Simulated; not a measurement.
# KNaH2 (invented, alpha-NaFeO2 type): band edges against volume, part 2 of 4

Wanted: the band edges of KNaH2 (invented, alpha-NaFeO2 type) over a range of volumes. The cell was relaxed beforehand at this level; its volume lies 0.5 % over that of the starting entry.

DFT PBEsol, scalar-relativistic, plane waves, PAW.

So far, gap (eV): step 3 (effective masses) 3.26.

## (5) Band mesh and path, V/V0 1.06

A mesh of 18×18×18 points at fixed density shows where the extrema lie and feeds the interpolation.

Input file input.yaml:

```yaml
crystal:
  lattice:
    - [1.8693959174, 1.0792964079, 6.1869388137]
    - [-1.8693959174, 1.0792964079, 6.1869388137]
    - [0.0, -2.1585923005, 6.1869389036]
  atoms:
    - { symbol: Na, position: [1.0, 0.0, 0.0] }
    - { symbol: K, position: [0.5, 0.5, 0.5] }
    - { symbol: H, position: [0.2591427406, 0.2591427406, 0.2591427406] }
    - { symbol: H, position: [0.7408572594, 0.7408572594, 0.7408572594] }
kpoints:
  mp_grid: { grid: [9, 9, 9] }
  band_path:
    path:
      - [[0.0, 0.0, 0.0], [0.5, 0.5, 0.5], [0.81304537, 0.18695463, 0.5]]
      - [[0.5, -0.18695463, 0.18695463], [0.5, 0.0, 0.0], [0.0, 0.0, 0.0], [0.34347731, -0.34347731, 0.0]]
      - [[0.65652269, 0.0, 0.34347731], [0.5, 0.0, 0.5], [0.0, 0.0, 0.0]]
    npoints: 8
hamiltonian:
  xc: pbesol
scf:
  occupations: { method: gaussian, width: 0.01 }
  n_extra_bands: 10
output:
  eigenvalues: true
  boltztrap: { nscf_kmesh: [18, 18, 18] }
checkpoint:
  read: start.run
  write: ck
  compress: false
  write_wavefunctions: false
  write_every: 100000
```

Started as:

```
$ dft run input.yaml --threads 4 --pin off --max-ram 8192MiB --backend cpu --events-out ev --progress --plain --runs-dir out
```

Numbers of over 12 decimals in the logs are rounded to 6 here.

The program printed:

```text
[...]
Crystal: 4 atoms, lattice volume = 74.898 Å³
Basis set: ecut = 420 eV, 1455 PW (Γ), FFT grids on a1−a3, a2−a3, a3
Bands: 20, of which v1, the nominal top of the filled ones, is band 10 counted from 1 (9 counted from 0)
Symmetry: 12 space group operations
[...]
k-points: 85 of 729
[...]
SCF iter   3: F=-3023.849965 eV  HF=-3023.849965 eV  |F-HF|=1.04e-10  |Δ(HF+E_count)|=  1.92e-10  Δρ=6.03e-7  dr2=1.66e-10  ethr=2.86e-12  ⟨swp⟩=1.0  Hψ=4271  notcnv=0
SCF 1 converged in 3 iterations: F = -3023.849965 eV  dr2 = 1.66e-10
[...]
SCF converged after 3 iterations
Free energy (F): -3023.849965 eV
[...]
Internal energy: -3023.849965 eV  (E = F + TS)
E sigma→0 (E₀):  -3023.849965 eV
Fermi energy:    2.771567 eV
[...]
--- Band table (eV; the first three rows and the last of 85) ---
  k-point 0: bands = [... 6 lower, -11.1917, -11.1917, -1.5370, 0.8431, 4.4134, 8.8288, 8.8288, 9.8711, ... 6 higher]
  k-point 1: bands = [... 6 lower, -11.2494, -11.2037, -1.3633, 0.8604, 4.6567, 8.1114, 9.0284, 9.3112, ... 6 higher]
  k-point 2: bands = [... 6 lower, -11.3401, -11.2339, -0.8826, 0.9245, 5.2854, 7.0548, 7.9535, 9.4923, ... 6 higher]
  k-point 84: bands = [... 6 lower, -11.2493, -11.2038, -0.7049, -0.2207, 6.3080, 7.4182, 8.5264, 9.0402, ... 6 higher]
```

The job ended after 5 s (4 threads of Intel Xeon Platinum 8488C (Sapphire Rapids), shared host; peak memory 0.67 GiB).

Electronic bands along the path, in eV, zero at the Fermi level of the run; v1 is the highest filled band, c1 the lowest empty one:

```tsv
point	v2	v1	c1	c2	c3	c4
Γ	-4.31	-1.93	1.64	6.06	6.06	7.10
T	-3.58	-3.16	3.38	5.07	6.07	6.07
H2	-1.87	-1.73	2.60	3.16	3.90	4.39
jump to H0	-1.87	-1.73	2.60	3.16	3.90	4.39
L	-2.34	-1.66	2.37	3.16	3.76	5.81
Γ	-4.31	-1.93	1.64	6.06	6.06	7.10
S0	-1.81	-1.78	2.60	3.44	3.52	4.49
jump to S2	-1.81	-1.78	2.60	3.44	3.52	4.49
F	-1.99	-1.98	1.60	3.29	4.67	6.68
Γ	-4.31	-1.93	1.64	6.06	6.06	7.10
```

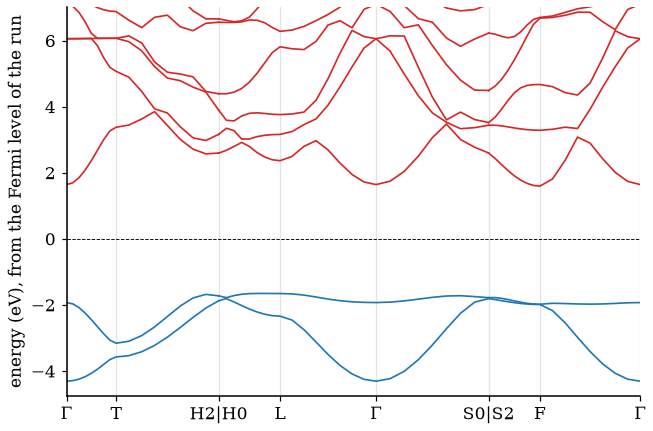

Electronic bands along the path; lines of filled and empty bands in two colours.

The path shows an indirect gap of 3.25 eV (valence top between H0 and L, conduction bottom at F). The least direct gap is 3.57 eV.

## (6) Curvature at the band edges, V/V0 1.06

input.yaml, the sections that differ from step 5:

```yaml
kpoints:
  mp_grid: { grid: [9, 9, 9] }
output:
  eigenvalues: true
  eigenstates:
    kpoints:
      - [0.0, -0.5, -0.5]
      - [0.002380189, -0.502380189, -0.5]
      - [0.001374203, -0.498625797, -0.502748405]
      - [0.007877455, -0.492122545, -0.492122545]
      - [0.002654756, -0.500711339, -0.501943416]
      - [0.000711339, -0.502654756, -0.498056584]
      - [0.00725325, -0.496112846, -0.494429798]
      - [-0.003887154, -0.50725325, -0.505570202]
      [... 204 more points cut here ...]
# crystal, hamiltonian, scf, checkpoint: as in step 5
```

The program printed:

```text
[...]
Crystal: 4 atoms, lattice volume = 74.898 Å³
Basis set: ecut = 420 eV, 1455 PW (Γ), FFT grids on a1−a3, a2−a3, a3
Bands: 20, of which v1, the nominal top of the filled ones, is band 10 counted from 1 (9 counted from 0)
Symmetry: 12 space group operations
[...]
k-points: 85 of 729
[...]
--- Band table (eV; the first three rows and the last of 85) ---
  k-point 0: bands = [... 6 lower, -11.1917, -11.1917, -1.5370, 0.8431, 4.4134, 8.8288, 8.8288, 9.8711, ... 6 higher]
  k-point 1: bands = [... 6 lower, -11.2494, -11.2037, -1.3633, 0.8604, 4.6567, 8.1114, 9.0284, 9.3112, ... 6 higher]
  k-point 2: bands = [... 6 lower, -11.3401, -11.2339, -0.8826, 0.9245, 5.2854, 7.0548, 7.9535, 9.4923, ... 6 higher]
  k-point 84: bands = [... 6 lower, -11.2493, -11.2038, -0.7049, -0.2207, 6.3080, 7.4182, 8.5264, 9.0402, ... 6 higher]
[key lines of the parts left out:]
SCF converged after 3 iterations
Free energy (F): -3023.849965 eV
Fermi energy:    2.771567 eV
```

Elapsed: 2.5 s, on 4 threads; peak memory 0.47 GiB; 8.9 s of CPU time.

Principal masses from central differences at 0.008 and 0.03 1/Å; none where several bands meet, where no mass tensor could be fitted or where the gap at the point is too small for a parabola; further search points (duplicates, points on the flank of a listed extremum, points without a mass tensor) are left out. Band extrema:

```tsv
band	point	k1	k2	k3	valleys in the zone	degeneracy	E - E_VBM (eV)	direct gap there (eV)	m1 (m_e)	m2 (m_e)	m3 (m_e)	DOS mass of one valley (m_e)	conductivity mass (m_e)	non-parabolicity (1/eV)
conduction	F	0	-0.5	-0.5	3	1	3.236	3.576	0.278	0.809	0.996	0.607	0.514	-
conduction	Γ	0	0	0	1	1	3.281	3.57	0.285	0.763	0.763	0.55	0.49	-
valence	(0.05,0.17,0.56)	0.0535	0.1662	-0.4431	12	1	0	4.04	1.18	2.37	15.2	3.48	2.24	-
```

At V/V0 = 1.06 the gap is 3.24 eV, from k = (0.05, 0.17, 0.56) to F, against 3.26 eV (k = (0.11, 0.11, 0.56) to F) at 1.

## (7) Another volume, V/V0 1.03

The next volume of the series.

The cell differs from the one that the last finished run ended in (a 6.553 → 6.499 Å, b 6.553 → 6.499 Å, c 6.553 → 6.499 Å).

Input file input.yaml:

```yaml
crystal:
  lattice:
    - [1.8501590201, 1.0681899787, 6.1375019844]
    - [-1.8501590201, 1.0681899787, 6.1375019844]
    - [0.0, -2.1363794462, 6.1375020734]
  atoms:
    - { symbol: Na, position: [1.0, 0.0, 0.0] }
    - { symbol: K, position: [0.5, 0.5, 0.5] }
    - { symbol: H, position: [0.259699531, 0.259699531, 0.259699531] }
    - { symbol: H, position: [0.740300469, 0.740300469, 0.740300469] }
kpoints:
  mp_grid: { grid: [9, 9, 9] }
hamiltonian:
  xc: pbesol
scf:
  occupations: { method: gaussian, width: 0.02 }
output:
  forces: true
  stress: true
  eigenvalues: true
  write_density: true
  write_potential: true
  elf: true
  volumetric_format: npy
relax:
  adjacent_minimum: "off"
  f_tol: 0.001
  max_steps: 60
  cell: { stress_tol: 0.02, fix: [volume] }
```

The program printed:

```text
[...]
Crystal: 4 atoms, lattice volume = 72.778 Å³
Basis set: ecut = 420 eV, 1431 PW (Γ), FFT grids on a1−a2, a2, −a2+a3, exchange–correlation on 50×90×50 points (8 copies of the dense FFT grid, shifted against one another)
Bands: 14, of which v1, the nominal top of the filled ones, is band 10 counted from 1 (9 counted from 0)
Symmetry: 12 space group operations
[...]
--- Relaxed structure (3 steps of the walk, 3 accepted, 1 SCFs on fresh bases) ---
[...]
cell:  # Å, volume = 72.7780 Å³
    - [1.850890, 1.068612, 6.132658]
    - [-1.850890, 1.068612, 6.132658]
    - [0, -2.137223, 6.132658]
  atoms:
    - { symbol: Na, position: [1.0, 0.0, 0.0] }
    - { symbol: K, position: [0.500000, 0.500000, 0.5] }
    - { symbol: H, position: [0.259412, 0.259412, 0.259412] }
    - { symbol: H, position: [0.740588, 0.740588, 0.740588] }
[key lines of the parts left out:]
SCF converged after 5 iterations
Free energy (F): -3023.859628 eV
Fermi energy:    2.943213 eV
P = ⅓ Tr σ = -0.5069 GPa (-5.069 kbar)
```

The job ended after 4.3 s (4 threads; peak memory 0.47 GiB).

The steps of the relaxation:

```tsv
step	energy less that of the first step (eV)	largest force component (eV/Å)	pressure (GPa)	volume (Å³)
1	0.0000	0.0127	-0.52	72.78
2	0.0000	0.0120	-0.50	72.78
3	-0.0001	0.0001	-0.51	72.78
4*	-0.0001	0.0001	-0.51	72.78
```

Relaxation steps marked * repeat the geometry before them on a plane-wave basis chosen anew for their cell, so energy and pressure can jump there.

Forces are held to the 12 operations that the run works with; a distortion that breaks them can't arise in this run.

```tsv
conventional cell, symmetrised	before	after	change
a (Å)	3.700	3.702	+0.0 %
b (Å)	3.700	3.702	+0.0 %
c (Å)	18.413	18.398	-0.1 %
volume (Å³/atom)	18.19	18.19	-0.0 %
```

The relaxed structure:

```xyz
4
Lattice="1.8509 1.0686 6.1327 -1.8509 1.0686 6.1327 0.0000 -2.1372 6.1327" Properties=species:S:1:pos:R:3 pbc="T T T"
Na    1.8509    1.0686    6.1327
K     0.0000    0.0000    9.1990
H     0.0000    0.0000    4.7727
H     0.0000    0.0000   13.6253
```

## (8) Band mesh and path, V/V0 1.03

Input file input.yaml:

```yaml
crystal:
  lattice:
    - [1.8508895357, 1.068611742, 6.1326581986]
    - [-1.8508895357, 1.068611742, 6.1326581986]
    - [0.0, -2.1372229731, 6.1326582876]
  atoms:
    - { symbol: Na, position: [1.0, 0.0, 0.0] }
    - { symbol: K, position: [0.5, 0.5, 0.5] }
    - { symbol: H, position: [0.2594117486, 0.2594117486, 0.2594117486] }
    - { symbol: H, position: [0.7405882514, 0.7405882514, 0.7405882514] }
kpoints:
  mp_grid: { grid: [9, 9, 9] }
  band_path:
    path:
      - [[0.0, 0.0, 0.0], [0.5, 0.5, 0.5], [0.81309145, 0.18690855, 0.5]]
      - [[0.5, -0.18690855, 0.18690855], [0.5, 0.0, 0.0], [0.0, 0.0, 0.0], [0.34345428, -0.34345428, 0.0]]
      - [[0.65654572, 0.0, 0.34345428], [0.5, 0.0, 0.5], [0.0, 0.0, 0.0]]
    npoints: 8
hamiltonian:
  xc: pbesol
scf:
  occupations: { method: gaussian, width: 0.01 }
  n_extra_bands: 10
output:
  eigenvalues: true
  boltztrap: { nscf_kmesh: [18, 18, 18] }
checkpoint:
  read: start.run
  write: ck
  compress: false
  write_wavefunctions: false
  write_every: 100000
```

The program printed:

```text
[...]
Warning: checkpoint.read: basis.fft_grid_basis: the saved state records [[1, -1, 0], [0, 1, 0], [0, -1, 1]]; without it this run's FFT boxes would lie on [[1, 0, -1], [0, 1, -1], [0, 0, 1]]; this run lays them on the saved basis, on which the saved density and orbitals are stored
[...]
Crystal: 4 atoms, lattice volume = 72.778 Å³
Basis set: ecut = 420 eV, 1431 PW (Γ), FFT grids on a1−a2, a2, −a2+a3
[...]
--- Band table (eV; the first three rows and the last of 85) ---
  k-point 0: bands = [... 6 lower, -11.0008, -11.0008, -1.4432, 1.0044, 4.5899, 9.0238, 9.0238, 10.2326, ... 6 higher]
  k-point 1: bands = [... 6 lower, -11.0638, -11.0138, -1.2645, 1.0195, 4.8401, 8.3146, 9.2303, 9.6365, ... 6 higher]
  k-point 2: bands = [... 6 lower, -11.1663, -11.0466, -0.7714, 1.0794, 5.4821, 7.2567, 8.2264, 9.7463, ... 6 higher]
  k-point 84: bands = [... 6 lower, -11.0637, -11.0139, -0.5901, -0.0862, 6.4989, 7.6732, 8.7444, 9.2430, ... 6 higher]
[key lines of the parts left out:]
SCF converged after 3 iterations
Free energy (F): -3023.859620 eV
Fermi energy:    2.943144 eV
```

Run time: 5 s. Hardware: 4 threads; peak memory 0.65 GiB.

## (9) Effective masses, V/V0 1.03

input.yaml, the sections that differ from step 8:

```yaml
kpoints:
  mp_grid: { grid: [9, 9, 9] }
output:
  eigenvalues: true
  eigenstates:
    kpoints:
      - [0.0, -0.5, -0.5]
      - [0.002356626, -0.502356626, -0.5]
      - [0.001360599, -0.498639401, -0.502721197]
      - [0.007808343, -0.492191657, -0.492191657]
      - [0.002628475, -0.500704297, -0.501924177]
      - [0.000704297, -0.502628475, -0.498075823]
      - [0.007187718, -0.496145054, -0.494478668]
      - [-0.003854946, -0.507187718, -0.505521332]
      [... 204 more points cut here ...]
# crystal, hamiltonian, scf, checkpoint: as in step 8
```

The program printed:

```text
[...]
Crystal: 4 atoms, lattice volume = 72.778 Å³
Basis set: ecut = 420 eV, 1431 PW (Γ), FFT grids on a1−a2, a2, −a2+a3
Bands: 20, of which v1, the nominal top of the filled ones, is band 10 counted from 1 (9 counted from 0)
Symmetry: 12 space group operations
[...]
k-points: 85 of 729
[...]
--- Band table (eV; the first three rows and the last of 85) ---
  k-point 0: bands = [... 6 lower, -11.0008, -11.0008, -1.4432, 1.0044, 4.5899, 9.0238, 9.0238, 10.2326, ... 6 higher]
  k-point 1: bands = [... 6 lower, -11.0638, -11.0138, -1.2645, 1.0195, 4.8401, 8.3146, 9.2303, 9.6365, ... 6 higher]
  k-point 2: bands = [... 6 lower, -11.1663, -11.0466, -0.7714, 1.0794, 5.4821, 7.2567, 8.2264, 9.7463, ... 6 higher]
  k-point 84: bands = [... 6 lower, -11.0637, -11.0139, -0.5901, -0.0862, 6.4989, 7.6732, 8.7444, 9.2430, ... 6 higher]
[key lines of the parts left out:]
SCF converged after 3 iterations
Free energy (F): -3023.859620 eV
Fermi energy:    2.943144 eV
```

It took 2.5 s on 4 threads; peak memory 0.46 GiB; 8.9 s of CPU time.

At V/V0 = 1.03 the gap is 3.25 eV, from k = (0.07, 0.16, 0.56) to F, against 3.24 eV (k = (0.05, 0.17, 0.56) to F) at 1.06.

## (10) Another volume, V/V0 0.97

The next volume of the series.

The cell differs from the one that the last finished run ended in (a 6.494 → 6.370 Å, b 6.494 → 6.370 Å, c 6.494 → 6.370 Å).

Input file input.yaml:

```yaml
crystal:
  lattice:
    - [1.8135125299, 1.0470321144, 6.0159351873]
    - [-1.8135125299, 1.0470321144, 6.0159351873]
    - [0.0, -2.0940637276, 6.0159352745]
  atoms:
    - { symbol: Na, position: [1.0, 0.0, 0.0] }
    - { symbol: K, position: [0.5, 0.5, 0.5] }
    - { symbol: H, position: [0.259699531, 0.259699531, 0.259699531] }
    - { symbol: H, position: [0.740300469, 0.740300469, 0.740300469] }
kpoints:
  mp_grid: { grid: [9, 9, 9] }
hamiltonian:
  xc: pbesol
scf:
  occupations: { method: gaussian, width: 0.02 }
output:
  forces: true
  stress: true
  eigenvalues: true
relax:
  adjacent_minimum: "off"
  f_tol: 0.001
  max_steps: 60
  cell: { stress_tol: 0.02, fix: [volume] }
```

The program printed:

```text
[...]
Crystal: 4 atoms, lattice volume = 68.539 Å³
Basis set: ecut = 420 eV, 1311 PW (Γ), FFT grids on a1−a3, a2−a3, a3, exchange–correlation on 50×50×90 points (8 copies of the dense FFT grid, shifted against one another)
Bands: 14, of which v1, the nominal top of the filled ones, is band 10 counted from 1 (9 counted from 0)
Symmetry: 12 space group operations
[...]
--- Relaxed structure (3 steps of the walk, 2 accepted, 1 SCFs on fresh bases) ---
[...]
cell:  # Å, volume = 68.5385 Å³
    - [1.812609, 1.046510, 6.021936]
    - [-1.812609, 1.046510, 6.021936]
    - [0, -2.093020, 6.021936]
  atoms:
    - { symbol: Na, position: [1.0, -5.551115123125783e-17, 0.0] }
    - { symbol: K, position: [0.500000, 0.500000, 0.500000] }
    - { symbol: H, position: [0.259973, 0.259973, 0.259973] }
    - { symbol: H, position: [0.740027, 0.740027, 0.740027] }
[key lines of the parts left out:]
SCF converged after 4 iterations
Free energy (F): -3023.859423 eV
Fermi energy:    3.319820 eV
P = ⅓ Tr σ = 0.5735 GPa (5.735 kbar)
```

Elapsed: 3.7 s, on 4 threads; peak memory 0.47 GiB; 13 s of CPU time.

The steps of the relaxation:

```tsv
step	energy less that of the first step (eV)	largest force component (eV/Å)	pressure (GPa)	volume (Å³)
1	0.0000	0.0132	0.59	68.54
2	0.0000	0.0150	0.56	68.54
3	-0.0001	0.0002	0.57	68.54
4*	-0.0001	0.0002	0.57	68.54
```

Relaxation steps marked * repeat the geometry before them on a plane-wave basis chosen anew for their cell, so energy and pressure can jump there. Relaxation step 2 was tried and not accepted.

Forces are held to the 12 operations that the run works with; a distortion that breaks them can't arise in this run.

```tsv
conventional cell, symmetrised	before	after	change
a (Å)	3.627	3.625	-0.0 %
b (Å)	3.627	3.625	-0.0 %
c (Å)	18.048	18.066	+0.1 %
volume (Å³/atom)	17.13	17.13	-0.0 %
```

The relaxed structure:

```xyz
4
Lattice="1.8126 1.0465 6.0219 -1.8126 1.0465 6.0219 0.0000 -2.0930 6.0219" Properties=species:S:1:pos:R:3 pbc="T T T"
Na    1.8126    1.0465    6.0219
K     0.0000    0.0000    9.0329
H     0.0000    0.0000    4.6966
H     0.0000    0.0000   13.3692
```

## (11) Band mesh and path, V/V0 0.97

Input file input.yaml:

```yaml
crystal:
  lattice:
    - [1.8126086962, 1.0465102859, 6.0219362188]
    - [-1.8126086962, 1.0465102859, 6.0219362188]
    - [0.0, -2.0930200701, 6.0219363059]
  atoms:
    - { symbol: Na, position: [1.0, 0.0, 0.0] }
    - { symbol: K, position: [0.5, 0.5, 0.5] }
    - { symbol: H, position: [0.2599726286, 0.2599726286, 0.2599726286] }
    - { symbol: H, position: [0.7400273714, 0.7400273714, 0.7400273714] }
kpoints:
  mp_grid: { grid: [9, 9, 9] }
  band_path:
    path:
      - [[0.0, 0.0, 0.0], [0.5, 0.5, 0.5], [0.81319965, 0.18680035, 0.5]]
      - [[0.5, -0.18680035, 0.18680035], [0.5, 0.0, 0.0], [0.0, 0.0, 0.0], [0.34340018, -0.34340018, 0.0]]
      - [[0.65659982, 0.0, 0.34340018], [0.5, 0.0, 0.5], [0.0, 0.0, 0.0]]
    npoints: 8
hamiltonian:
  xc: pbesol
scf:
  occupations: { method: gaussian, width: 0.01 }
  n_extra_bands: 10
output:
  eigenvalues: true
  boltztrap: { nscf_kmesh: [18, 18, 18] }
checkpoint:
  read: start.run
  write: ck
  compress: false
  write_wavefunctions: false
  write_every: 100000
```

The program printed:

```text
[...]
Crystal: 4 atoms, lattice volume = 68.539 Å³
Basis set: ecut = 420 eV, 1311 PW (Γ), FFT grids on a1−a3, a2−a3, a3
Bands: 20, of which v1, the nominal top of the filled ones, is band 10 counted from 1 (9 counted from 0)
Symmetry: 12 space group operations
[...]
k-points: 85 of 729
[...]
--- Band table (eV; the first three rows and the last of 85) ---
  k-point 0: bands = [... 6 lower, -10.5874, -10.5874, -1.2319, 1.3629, 4.9745, 9.4449, 9.4449, 10.9643, ... 6 higher]
  k-point 1: bands = [... 6 lower, -10.6630, -10.6028, -1.0425, 1.3727, 5.2399, 8.7510, 9.6666, 10.3208, ... 6 higher]
  k-point 2: bands = [... 6 lower, -10.7937, -10.6416, -0.5223, 1.4219, 5.9104, 7.6927, 8.8129, 10.2494, ... 6 higher]
  k-point 84: bands = [... 6 lower, -10.6628, -10.6029, -0.3325, 0.2142, 6.9091, 8.2132, 9.2189, 9.6810, ... 6 higher]
[key lines of the parts left out:]
SCF converged after 3 iterations
Free energy (F): -3023.859413 eV
Fermi energy:    3.319755 eV
```

Wall time 4.5 s (4 threads); peak memory 0.64 GiB.

## (12) Effective masses, V/V0 0.97

input.yaml, the sections that differ from step 11:

```yaml
kpoints:
  mp_grid: { grid: [9, 9, 9] }
output:
  eigenvalues: true
  eigenstates:
    kpoints:
      - [0.0, -0.5, -0.5]
      - [0.002307885, -0.502307885, -0.5]
      - [0.001332458, -0.498667542, -0.502664916]
      - [0.007667367, -0.492332633, -0.492332633]
      - [0.002574111, -0.500689731, -0.50188438]
      - [0.000689731, -0.502574111, -0.49811562]
      - [0.007053569, -0.496210274, -0.494578352]
      - [-0.003789726, -0.507053569, -0.505421648]
      [... 204 more points cut here ...]
# crystal, hamiltonian, scf, checkpoint: as in step 11
```

The program printed:

```text
[...]
Crystal: 4 atoms, lattice volume = 68.539 Å³
Basis set: ecut = 420 eV, 1311 PW (Γ), FFT grids on a1−a3, a2−a3, a3
Bands: 20, of which v1, the nominal top of the filled ones, is band 10 counted from 1 (9 counted from 0)
Symmetry: 12 space group operations
[...]
k-points: 85 of 729
[...]
--- Band table (eV; the first three rows and the last of 85) ---
  k-point 0: bands = [... 6 lower, -10.5874, -10.5874, -1.2319, 1.3629, 4.9745, 9.4449, 9.4449, 10.9643, ... 6 higher]
  k-point 1: bands = [... 6 lower, -10.6630, -10.6028, -1.0425, 1.3727, 5.2399, 8.7510, 9.6666, 10.3208, ... 6 higher]
  k-point 2: bands = [... 6 lower, -10.7937, -10.6416, -0.5223, 1.4219, 5.9104, 7.6927, 8.8129, 10.2494, ... 6 higher]
  k-point 84: bands = [... 6 lower, -10.6628, -10.6029, -0.3325, 0.2142, 6.9091, 8.2132, 9.2189, 9.6810, ... 6 higher]
[key lines of the parts left out:]
SCF converged after 3 iterations
Free energy (F): -3023.859413 eV
Fermi energy:    3.319755 eV
```

The job ended after 2.3 s (4 threads; peak memory 0.45 GiB).

At V/V0 = 0.97 the gap is 3.26 eV, from k = (0.12, 0.12, 0.56) to F, against 3.25 eV (k = (0.07, 0.16, 0.56) to F) at 1.03.

[end of part 2 of 4]

[Launcher and loader lines and one remark on files are left out of these logs.]

[Logs are printed without paths, hosts, clocks, repeated set-up lines and the standing remarks that a program may print on its own settings, such as how far it seeks lower states.]

[Hosts, paths, dates, database ids (printed as entryN), source tags and the programs' standing remarks are cut or masked in the printed files.]
